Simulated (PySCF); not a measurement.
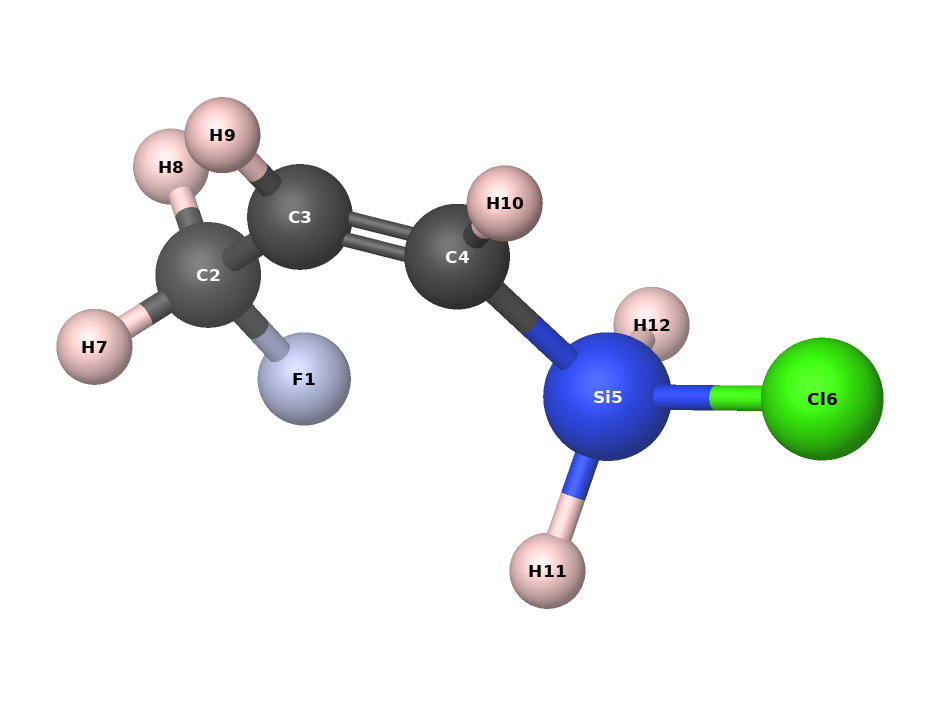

The computed structure is the end point of a GFN2-xTB optimisation. No frequency run is at hand to confirm it as a minimum. Properties computed with B3LYP/pcJ-1 indirect spin-spin coupling, non-relativistic, gas phase (PySCF 2.14.0). Isotopes: 13C, 19F, 1H, 29Si.

Give the spin–spin coupling constants of these pairs, with the number of bonds between them: C4/Si5, F1/C3, F1/H9, C2/Si5, Si5/H9.

```json
{"pair": "C4, Si5", "bonds apart": "1", "J (Hz)": "−70.6"}
{"pair": "F1, C3", "bonds apart": "2", "J (Hz)": "11.8"}
{"pair": "F1, H9", "bonds apart": "3", "J (Hz)": "31.9"}
{"pair": "C2, Si5", "bonds apart": "3", "J (Hz)": "−4.6"}
{"pair": "Si5, H9", "bonds apart": "3", "J (Hz)": "−20.4"}
```

Density functionals are unreliable for couplings to fluorine, so those rows may be far off.

The geometry is semi-empirical. Around Si such bond lengths and angles can be off by a tenth of an ångström or more and by several degrees, and values that hang on the shape move with them.

Run time: the B3LYP/pcJ-1 indirect spin-spin coupling run behind this (12 atoms in its input) needed 72 s of wall time on one thread of Intel Xeon at 2.7 GHz, with a peak memory of 0.97 GiB. The host was shared with other jobs.
